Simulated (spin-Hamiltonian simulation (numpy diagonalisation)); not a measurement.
# Zero-field µSR signal of a muon near ¹⁹F

Without an applied field, a muon's spin precesses in the fields of nearby nuclear moments. The curve is computed for a muon at rest with two ¹⁹F nuclei 1.23 Å away that it sees at an angle of 164°, averaged over a powder.

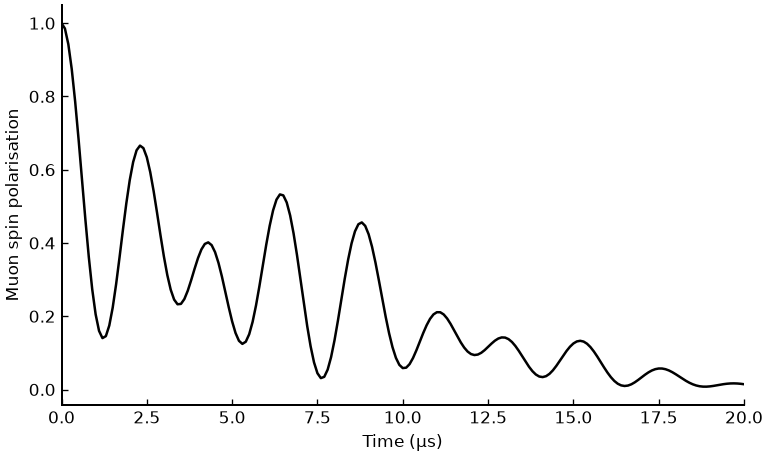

The polarisation first falls to 0.14 at 1.2 µs. The beat pattern contains several frequencies, the strongest near 0.46 and 0.33 MHz. They scale with the dipolar frequency (μ₀/4π) h γ_μ γ_n / r³, 0.192 MHz for the ¹⁹F nuclei, and so with 1/r³: the signal measures the distance to them. For this arrangement of nuclei a share of 0.44 doesn't oscillate. The whole curve is multiplied by a slow Gaussian damping (0.13 µs⁻¹) that stands for all other nuclei, so it tends to zero at long times.
